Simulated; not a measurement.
**Al(111) / 6.0 Å vacuum / Cd(0001) under bias**

How does Al(111) / 6.0 Å vacuum / Cd(0001) conduct as the bias rises, and where does the voltage fall?

Method: plane-wave DFT, PBE, PAW files; density and current solved under bias between two reservoirs (Landauer), atoms on ideal sites; PAW set soft_1.

### Step 1. Set-up

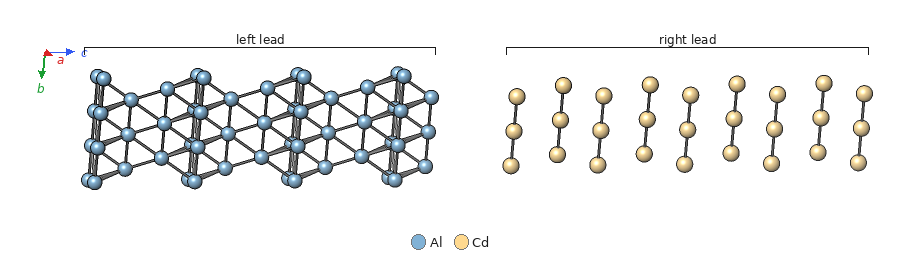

The starting structure, seen from the side, with the c axis across the page (aluminium light blue, cadmium orange). 1×3×1 cells are drawn. Some periodic images of atoms are drawn too.

The cell holds 20 atoms: 11 Al and 9 Cd. Its edges and angles: a = 2.862 Å, b = 2.862 Å, c = 67.708 Å, α = 90.0°, β = 90.0°, γ = 120.0°. It derives from Al and Cd. Regions: left lead, 11 atoms (11 Al); right lead, 9 atoms (9 Cd). Vacuum lies along c.

### Step 2. The bias sweep

The density is solved on a 8×8 mesh with one point along the slab's normal, since vacuum closes the cell; the transmission takes a finer 22×22 mesh, because tunnelling weighs small parts of the zone. The current is taken at 300 K, and the energy step of 0.036 eV resolves that Fermi function; the density is filled with the wider smearing of 0.1 eV, which the coarser mesh needs. The outer part of each lead acts as a reservoir. Both signs of the bias are run because the two electrodes differ.

Contents of input.yaml:

```yaml
crystal:
  lattice:
    - [2.862347037, 0.0, 0.0]
    - [-1.4311735185, 2.4788652485, 0.0]
    - [0.0, 0.0, 67.7083105197]
  atoms:
    - { symbol: Al, position: [0.0, 0.0, 0.1033846502] }
    - { symbol: Al, position: [0.3333333333, 0.6666666667, 0.1379017804] }
    - { symbol: Al, position: [0.6666666667, 0.3333333333, 0.1724189106] }
    - { symbol: Al, position: [0.0, 0.0, 0.2069360408] }
    - { symbol: Al, position: [0.3333333333, 0.6666666667, 0.241453171] }
    - { symbol: Al, position: [0.6666666667, 0.3333333333, 0.2759703012] }
    - { symbol: Al, position: [0.0, 0.0, 0.3104874314] }
    - { symbol: Al, position: [0.3333333333, 0.6666666667, 0.3450045616] }
    - { symbol: Al, position: [0.6666666667, 0.3333333333, 0.3795216917] }
    - { symbol: Al, position: [0.0, 0.0, 0.4140388219] }
    - { symbol: Al, position: [0.3333333333, 0.6666666667, 0.4485559521] }
    - { symbol: Cd, position: [0.3333333333, 0.6666666667, 0.5371713666] }
    - { symbol: Cd, position: [0.6666666667, 0.3333333333, 0.5821018645] }
    - { symbol: Cd, position: [0.3333333333, 0.6666666667, 0.6270323624] }
    - { symbol: Cd, position: [0.6666666667, 0.3333333333, 0.6719628603] }
    - { symbol: Cd, position: [0.3333333333, 0.6666666667, 0.7168933582] }
    - { symbol: Cd, position: [0.6666666667, 0.3333333333, 0.7618238561] }
    - { symbol: Cd, position: [0.3333333333, 0.6666666667, 0.806754354] }
    - { symbol: Cd, position: [0.6666666667, 0.3333333333, 0.8516848519] }
    - { symbol: Cd, position: [0.3333333333, 0.6666666667, 0.8966153498] }
kpoints:
  mp_grid: { grid: [8, 8, 1] }
hamiltonian:
  xc: pbe
  pseudopotentials: { kind: paw, paw: { folder: soft_1 } }
scf:
  occupations: { method: fermi_dirac, width: 0.1 }
  max_iter: 80
output:
  current_voltage:
    leads: [[4, 5], [14, 16]]
    bias: [0.3, -0.3, 0.6, -0.6]
    kmesh: [22, 22]
    de: 0.036
    electrode_ends: [10, 11]
  write_potential: true
  write_density: true
  volumetric_format: npy
  elf: true
```

Run with:

```console
$ dft run input.yaml --threads 4 --pin off --max-ram 15360MiB --backend cpu --events-out ev --progress --plain --runs-dir out
```

Numbers of over 12 decimals in the logs are rounded to 6 here.

Log:

```text
Engine: dft, aarch64-unknown-linux-gnu
Pseudopotentials: kind: paw
Pseudopotential: Al, paw, valence charge 3, recommended cutoff 420 eV (normal), soft_1/Al.paw
Pseudopotential: Cd, paw, valence charge 20, recommended cutoff 420 eV (normal), soft_1/Cd.paw
Functional definition: PBE
  parameter kappa = 0.804
  parameter beta = 0.066725
  exchange = pbe_x(kappa = kappa, mu = beta*pi^2/3)
  correlation = pbe_c(beta = beta)
Crystal: 20 atoms, lattice volume = 480.416 Å³
Basis set: ecut = 420 eV, 9443 PW (Γ)
Bands: 128, of which v1, the nominal top of the filled ones, is band 107 counted from 1 (106 counted from 0)
Symmetry: 6 space group operations
Space group: P3m1 (ITA 156), of the structure as read, at distance tolerance 7.8e-5 Å
k-points: 10 of 64 (time reversal used)
Non-local potential: Al, projectors of the file, l = 0: 2, l = 1: 2, l = 2: 1
Non-local potential: Cd, projectors of the file, l = 0: 3, l = 1: 2, l = 2: 2, l = 3: 1
PAW form: soft (Blöchl's): semilocal exchange-correlation on the pseudo side does not see the compensation charge
PAW one-centre angular grid: Al, 110 points (default); XC on 64 Gauss nodes
PAW one-centre angular grid: Cd, 590 points (default); XC on 64 Gauss nodes
Initial wavefunctions: pseudopotential atomic-orbital guess
Functional: x = pbe(κ = 0.804, μ = 0.219515), c = pbe(β = 0.066725)
SCF iter   1: F=—  HF=-80211.378007 eV  |F-HF|=—  |Δ(HF+E_count)|=         —  Δρ=3.64e-2  dr2=2.79e3  ethr=3.10e-3  ⟨swp⟩=7.7  Hψ=5388  notcnv=0  defer=18
preconditioner: auto → LDOS  [metal: Δε(μ)=0.056 eV  Ē_g=8.618 eV  σ=0.100 eV  W_gap=0.14  n_scr=50 (ndim 8)  ℏωp=20.1 eV  f_vac=0.190  D(μ)=7.46/eV (n_scr^D=36)  β→1.0]
SCF iter   2: F=—  HF=-80202.627646 eV  |F-HF|=—  |Δ(HF+E_count)|=    8.75e0  Δρ=2.37e-2  dr2=6.26e0  ethr=3.10e-3  ⟨swp⟩=3.4  Hψ=2431  notcnv=0  defer=55
SCF iter   3: F=—  HF=-80202.845825 eV  |F-HF|=—  |Δ(HF+E_count)|=   2.18e-1  Δρ=2.67e-2  dr2=7.87e0  ethr=2.94e-3  ⟨swp⟩=3.0  Hψ=2729  notcnv=0  defer=51
SCF iter   4: F=—  HF=-80201.818748 eV  |F-HF|=—  |Δ(HF+E_count)|=    1.03e0  Δρ=2.08e-3  dr2=3.58e-1  ethr=2.94e-3  ⟨swp⟩=2.3  Hψ=2337  notcnv=0  defer=48
SCF iter   5: F=—  HF=-80201.810481 eV  |F-HF|=—  |Δ(HF+E_count)|=   8.27e-3  Δρ=6.45e-4  dr2=3.75e-2  ethr=1.68e-4  ⟨swp⟩=2.3  Hψ=1449  notcnv=0  defer=47
SCF iter   6: F=—  HF=-80201.808936 eV  |F-HF|=—  |Δ(HF+E_count)|=   1.54e-3  Δρ=3.69e-4  dr2=2.90e-3  ethr=1.76e-5  ⟨swp⟩=2.1  Hψ=1730  notcnv=0  defer=47
SCF iter   7: F=—  HF=-80201.808476 eV  |F-HF|=—  |Δ(HF+E_count)|=   4.60e-4  Δρ=8.97e-5  dr2=4.62e-4  ethr=1.36e-6  ⟨swp⟩=2.2  Hψ=1921  notcnv=0  defer=47
SCF iter   8: F=—  HF=-80201.808439 eV  |F-HF|=—  |Δ(HF+E_count)|=   3.62e-5  Δρ=3.45e-5  dr2=5.63e-5  ethr=2.17e-7  ⟨swp⟩=2.1  Hψ=1664  notcnv=0  defer=47
SCF iter   9: F=—  HF=-80201.808484 eV  |F-HF|=—  |Δ(HF+E_count)|=   4.45e-5  Δρ=1.30e-5  dr2=7.40e-6  ethr=2.64e-8  ⟨swp⟩=2.3  Hψ=1756  notcnv=0  defer=46
SCF iter  10: F=—  HF=-80201.808484 eV  |F-HF|=—  |Δ(HF+E_count)|=   3.46e-7  Δρ=3.83e-6  dr2=6.12e-7  ethr=3.48e-9  ⟨swp⟩=2.1  Hψ=1772  notcnv=0  defer=46
SCF iter  11: F=-80201.808483 eV  HF=-80201.808484 eV  |F-HF|=4.08e-8  |Δ(HF+E_count)|=   4.89e-9  Δρ=1.73e-6  dr2=4.80e-8  ethr=4.69e-11  ⟨swp⟩=17.3  Hψ=5447  notcnv=0
SCF 1 converged in 11 iterations: F = -80201.808483 eV  dr2 = 4.80e-8
  greatest PAW one-centre occupation: 1.000 electrons in one spin orbital (limit 2), on the Cd atom at site 18 (counted from 0), in its partial waves of l = 0
bias +0 V, iteration  1: dr2 2.80e-1 eV, mean Fermi level 8.1073 eV
bias +0 V, iteration  2: dr2 5.08e-3 eV, mean Fermi level 8.1032 eV
bias +0 V, iteration  3: dr2 2.79e-4 eV, mean Fermi level 8.1043 eV
bias +0 V, iteration  4: dr2 1.81e-5 eV, mean Fermi level 8.1045 eV
bias +0 V, iteration  5: dr2 3.01e-6 eV, mean Fermi level 8.1044 eV
bias +0 V, iteration  6: dr2 1.95e-7 eV, mean Fermi level 8.1045 eV
bias +0 V, iteration  7: dr2 2.78e-8 eV, mean Fermi level 8.1045 eV
bias +0.3 V, iteration  1: dr2 3.55e1 eV, mean Fermi level 8.0908 eV
bias +0.3 V, iteration  2: dr2 3.78e0 eV, mean Fermi level 8.1031 eV
bias +0.3 V, iteration  3: dr2 6.37e-4 eV, mean Fermi level 8.1041 eV
bias +0.3 V, iteration  4: dr2 1.80e-4 eV, mean Fermi level 8.1056 eV
bias +0.3 V, iteration  5: dr2 3.22e-6 eV, mean Fermi level 8.1055 eV
bias +0.3 V, iteration  6: dr2 3.66e-7 eV, mean Fermi level 8.1055 eV
bias +0.3 V, iteration  7: dr2 5.44e-8 eV, mean Fermi level 8.1055 eV
bias -0.3 V, iteration  1: dr2 2.65e-4 eV, mean Fermi level 8.1031 eV
bias -0.3 V, iteration  2: dr2 5.77e-6 eV, mean Fermi level 8.1037 eV
bias -0.3 V, iteration  3: dr2 3.27e-7 eV, mean Fermi level 8.1038 eV
bias -0.3 V, iteration  4: dr2 1.97e-7 eV, mean Fermi level 8.1039 eV
bias -0.3 V, iteration  5: dr2 8.94e-9 eV, mean Fermi level 8.1039 eV
bias +0.6 V, iteration  1: dr2 1.18e-3 eV, mean Fermi level 8.1051 eV
bias +0.6 V, iteration  2: dr2 2.02e-4 eV, mean Fermi level 8.1061 eV
bias +0.6 V, iteration  3: dr2 3.16e-6 eV, mean Fermi level 8.1067 eV
bias +0.6 V, iteration  4: dr2 2.24e-7 eV, mean Fermi level 8.1068 eV
bias +0.6 V, iteration  5: dr2 2.09e-7 eV, mean Fermi level 8.1068 eV
bias +0.6 V, iteration  6: dr2 5.69e-9 eV, mean Fermi level 8.1068 eV
bias -0.6 V, iteration  1: dr2 8.51e-4 eV, mean Fermi level 8.1014 eV
bias -0.6 V, iteration  2: dr2 8.40e-6 eV, mean Fermi level 8.1032 eV
bias -0.6 V, iteration  3: dr2 1.42e-6 eV, mean Fermi level 8.1034 eV
bias -0.6 V, iteration  4: dr2 1.22e-6 eV, mean Fermi level 8.1036 eV
bias -0.6 V, iteration  5: dr2 5.33e-8 eV, mean Fermi level 8.1036 eV
transmission: 176 of 1716 steps passed
transmission: 349 of 1716 steps passed
[...]
transmission: 1716 of 1716 steps passed
WARN: The output density's exchange-correlation potential varies sharply where the density is thin. Do not read a vacuum level from v_tot or v_xc, or from such a field of the output density. On a cell that repeats whose density bears no net charge and no dipole along the vacuum's axis use v_es (v_loc + v_h of the components); under efield.dipole_correction with no amplitude use v_es + v_field, which holds any externa [...]
SCF converged after 11 iterations
Free energy (F): -80201.808483 eV
Harris-Foulkes:  -80201.808484 eV  (|F-HF|=4.08e-8)
Internal energy: -80201.539406 eV  (E = F + TS)
E sigma→0 (E₀):  -80201.673945 eV
Entropy (-TS):   -0.269077 eV (-13.454 meV/atom)
Fermi energy:    8.100085 eV
--- Per-component energies (eV) ---
  E_band       = -4631.771844
  E_kinetic    = 4213.959593
  E_local      = -1195628.903020  (includes V_loc(G=0)·N_el)
  E_nonlocal   = 1171.677696
  E_hartree    = 596364.939366
  E_xc         = -1830.707196
  E_vxc        = -2095.360353  (∫ρ·V_xc dr)
  E_paw        = -42037.715409  (= ΣΔE_a)
  E_vpaw       = -5023.137996  (= ΣTr[D̂ρ^β])
  E_aug_tail   = 0.002838  (compensation charges beyond the density's cutoff)
  E_ewald      = 557545.206725
  E_smearing   = -0.269077  (= −TS)
  E_closure    = 0.000000  (closes the sum)
  Σ components = -80201.808483   (vs F -80201.808483, Δ=0.00e0)
--- Band table (eV; the first three rows and the last of 10) ---
  k-point 0: bands = [... 103 lower, 5.3072, 5.9342, 6.5218, 7.0030, 7.7743, 8.1662, 9.0351, 9.3819, ... 17 higher]
  k-point 1: bands = [... 103 lower, 5.6651, 6.4588, 6.8713, 7.4863, 8.1196, 8.6247, 9.3773, 9.8190, ... 17 higher]
  k-point 2: bands = [... 103 lower, 7.2057, 7.8587, 7.9216, 8.8388, 9.0306, 9.8549, 9.9458, 10.3174, ... 17 higher]
  k-point 9: bands = [... 103 lower, 7.9059, 8.0580, 8.0588, 8.1918, 8.2428, 8.2585, 8.3708, 8.4899, ... 17 higher]
--- Current–voltage curve ---
  leads      : [4, 5] from 7.00 to 30.37 and [14, 16] from 36.37 to 60.71 Å, reservoirs outside 21.87 and 45.22
  electrodes : end at 30.37 and 36.37 Å
  density    : 168 bands, filled at a thermal energy of 1.000e-1 eV; current at 300 K
  bias (V)   current (A)   every other point   every other energy   edges, levels   drop (V)   electrons moved   misfit (meV)   iterations
        +0      0.0000e0            0.0000e0             0.0000e0        0.0000e0     +0.000            0.00e0          168.7   7
      +0.3     3.1508e-7           3.1098e-7            3.1507e-7      4.7332e-14     +0.297           3.93e-3          178.9   7
      -0.3    -3.1961e-7          -3.0870e-7           -3.1962e-7      8.1024e-13     -0.296          -3.95e-3          159.4   5
      +0.6     6.3276e-7           6.3451e-7            6.3282e-7      1.1642e-10     +0.594           7.87e-3          189.4   6
      -0.6    -6.4337e-7          -6.2975e-7           -6.4337e-7      5.5128e-12     -0.593          -7.88e-3          150.5   5
  At 0 V the conductance is 1.0584e-6 S, 1.4916e13 S/m².
```

The job ended after 4.8 min (4 threads of Arm Neoverse V2, shared host; peak memory 2.3 GiB).

Reading the cycles: dr2 is the Hartree energy of the density residual (eV), the measure of convergence; HF is the Harris–Foulkes estimate of the energy, which meets the free energy F at convergence.

Numbers from this step:

- free energy: -80201.8085 eV
- energy at zero smearing: -80201.6739 eV
- Fermi energy: 8.100 eV
- conductance at 0 V: 1.49e13 S/m²
- conductance at 0 V per cell: 0.01366 G₀
- current at 0.3 V: 3.15e-7 A
- voltage drop at 0.3 V: 0.2972 V
- current at -0.3 V: -3.20e-7 A
- voltage drop at -0.3 V: -0.2965 V
- current at 0.6 V: 6.33e-7 A
- voltage drop at 0.6 V: 0.5942 V
- current at -0.6 V: -6.43e-7 A
- voltage drop at -0.6 V: -0.5928 V
- cell area: 7.095 Å²
- I/V at the lowest positive bias, per cell: 0.01356 G₀

Cell area 7.095 Å². The current through one cell, I by bias:

| bias (V) | current through one cell, I (μA) |
| --- | --- |
| -0.600 | -0.643 |
| -0.300 | -0.320 |
| 0.000 | 0 |
| 0.300 | 0.315 |
| 0.600 | 0.633 |

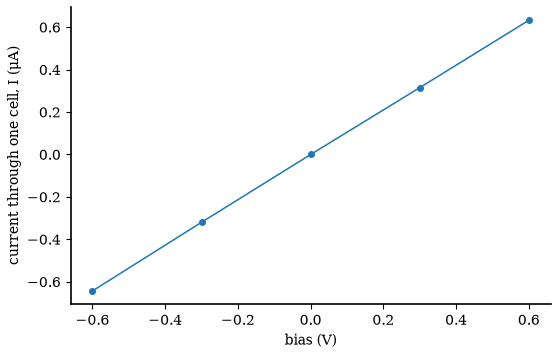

Current through one cell, I, plotted against bias.

Curves for up to five of the biases; the window between the two Fermi levels is ±V/2. The transmission per spin, zone mean by energy, zero at the mean Fermi level; read off at these points:

| energy (eV) | 0 V | 0.3 V | -0.3 V | 0.6 V | -0.6 V |
| --- | --- | --- | --- | --- | --- |
| -0.4 | - | 0.00954 | 0.00944 | 0.00945 | 0.00926 |
| -0.2 | 0.0114 | 0.0113 | 0.0116 | 0.0113 | 0.0113 |
| 0.0 | 0.0134 | 0.0135 | 0.0138 | 0.0135 | 0.0136 |
| 0.2 | 0.0161 | 0.0162 | 0.0162 | 0.0159 | 0.0163 |
| 0.4 | - | 0.0191 | 0.0194 | 0.0190 | 0.0195 |

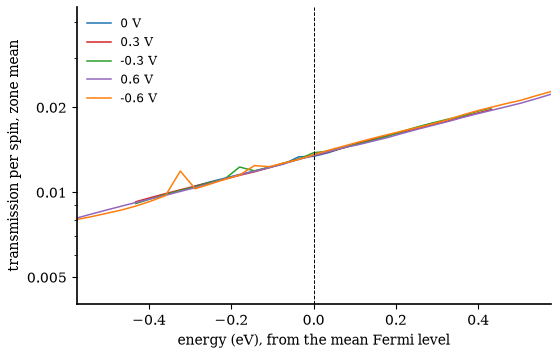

Transmission per spin, zone mean, plotted against energy.

Table of open channels of the leads at 0 V, zone mean by energy, zero at the Fermi level:

| energy (eV) | channels left | channels right |
| --- | --- | --- |
| -0.288 | 1.29 | 0.548 |
| -0.252 | 1.28 | 0.523 |
| -0.216 | 1.25 | 0.523 |
| -0.180 | 1.28 | 0.523 |
| -0.144 | 1.30 | 0.523 |
| -0.108 | 1.33 | 0.523 |
| -0.072 | 1.33 | 0.498 |
| -0.036 | 1.33 | 0.523 |
| 0.000 | 1.33 | 0.535 |
| 0.036 | 1.30 | 0.548 |
| 0.072 | 1.33 | 0.572 |
| 0.108 | 1.33 | 0.597 |
| 0.144 | 1.35 | 0.572 |
| 0.180 | 1.37 | 0.585 |
| 0.216 | 1.39 | 0.560 |
| 0.252 | 1.42 | 0.560 |
| 0.288 | 1.37 | 0.585 |

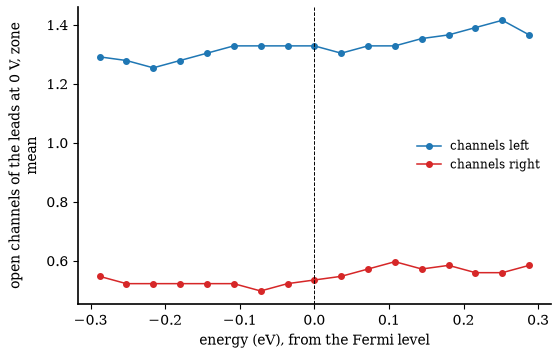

Open channels of the leads at 0 V, zone mean against energy.

Table of Hartree potential energy less that at 0 V, planar mean by z:

| z (Å) | 0.3 V (eV) | -0.3 V (eV) | 0.6 V (eV) | -0.6 V (eV) |
| --- | --- | --- | --- | --- |
| 10 | 0.151 | -0.150 | 0.302 | -0.299 |
| 20 | 0.150 | -0.146 | 0.300 | -0.292 |
| 30 | 0.150 | -0.149 | 0.300 | -0.298 |
| 40 | -0.148 | 0.149 | -0.297 | 0.298 |
| 50 | -0.148 | 0.148 | -0.295 | 0.296 |
| 60 | -0.145 | 0.147 | -0.292 | 0.294 |

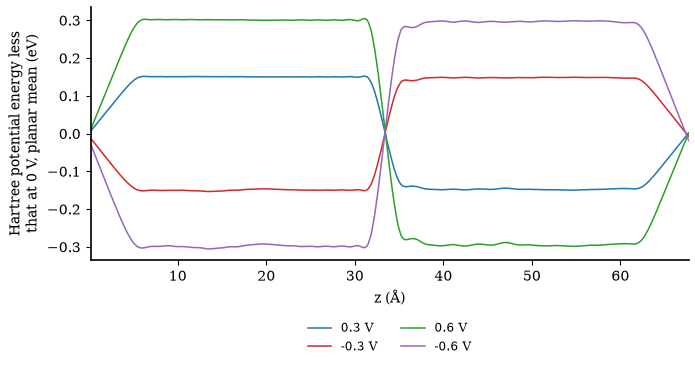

Hartree potential energy less that at 0 V, planar mean, plotted against z.

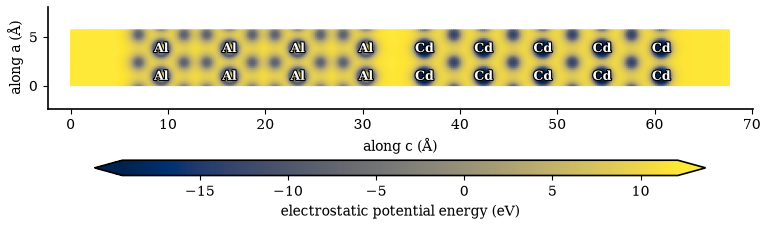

Electrostatic potential energy in the ca plane at fractional y = 0.667, with atoms of Al and Cd within 0.2 Å of it. With pseudopotentials it is smooth inside the atoms' cores, unlike the true potential.

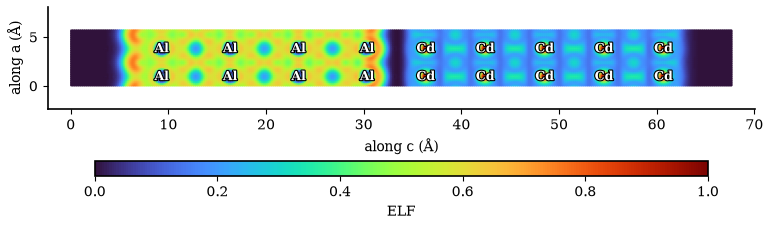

ELF in the ca plane at fractional y = 0.667, with atoms of Al and Cd within 0.2 Å of it. It is the smooth field of the valence electrons, not physical close to the nuclei.

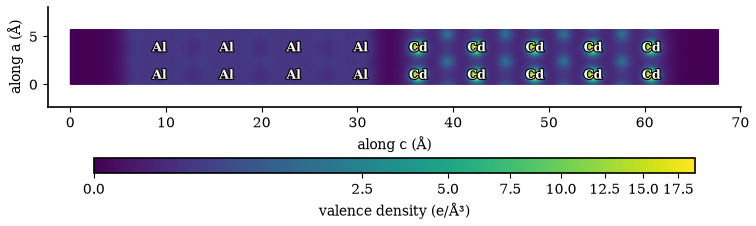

Valence density in the ca plane at fractional y = 0.667, with atoms of Al and Cd within 0.2 Å of it. It is the smooth field of the valence electrons, not physical close to the nuclei. The colour scale is stretched toward low values.

The biased cycles converged, and the potential of a lead differs from one period to the next by at most 189 meV, more than the few hundredths of an eV wanted.

By hand: at 0.6 V the transmission averages 0.0136 per spin between −V/2 and V/2, so I ≈ G0 T V = 7.748×10⁻⁵ S × 0.0136 × 0.6 V = 6.3e-7 A, against 6.3e-7 A from the program's sum.

### Step 3. Differences of the sweep

This step: plane-wave DFT, PBE, PAW files; density and current solved under bias between two reservoirs (Landauer), differences of the sweep; PAW set soft_1.

The dI/dV by differences by bias:

| bias (V) | dI/dV by differences (G0 a cell) |
| --- | --- |
| -0.450 | 0.0139 |
| -0.150 | 0.0138 |
| 0.150 | 0.0136 |
| 0.450 | 0.0137 |

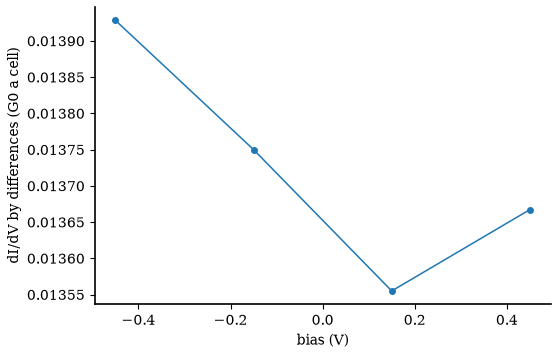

dI/dV by differences, plotted against bias.

Rectification, by row:

| \|V\| (V) | I(+V) / \|I(-V)\| |
| --- | --- |
| 0.3 | 0.9858 |
| 0.6 | 0.9835 |

### Step 4. Summary of results

| Item | Value |
| --- | --- |
| conductance at 0 V | 1.5e13 S/m² |
| current density at -0.6 V | -9.07e12 A/m² |
| current density at -0.3 V | -4.50e12 A/m² |
| current density at 0.3 V | 4.44e12 A/m² |
| current density at 0.6 V | 8.92e12 A/m² |
| voltage drop at 0.6 V | 0.594 V |

**Reading.** The junction passes 8.9e12 A/m² at 0.6 V and has a conductance of 1.5e13 S/m² at 0 V. With 0.014 G0 per surface cell the junction is in the tunnelling regime. 99.0 % of the bias falls between the cuts in the two leads at 0.6 V, the rest at the reservoirs. From 0.3 to 0.6 V in size, I/V changes by a factor of 1.0 on the positive branch (near linear) and 1.0 on the negative one (near linear). At ±0.6 V the two directions differ by 1.7 % (0.76 % on the half mesh), too little to show a rectification. The leads' potential fails to repeat by up to 189 meV, more than the few hundredths of an eV wanted. On every other k-point the current differs by up to 3.4 % (at -0.3 V), a sign, though no proof, that the mesh serves. Cd(0001) is compressed by 3.9 % in plane to fit Al(111), at its own atomic volume.

[Logs are printed without paths, hosts, clocks, repeated set-up lines and the standing remarks that a program may print on its own settings, such as how far it seeks lower states.]

[Hosts, paths, dates, database ids (printed as entryN), source tags and the programs' standing remarks are cut or masked in the printed files.]
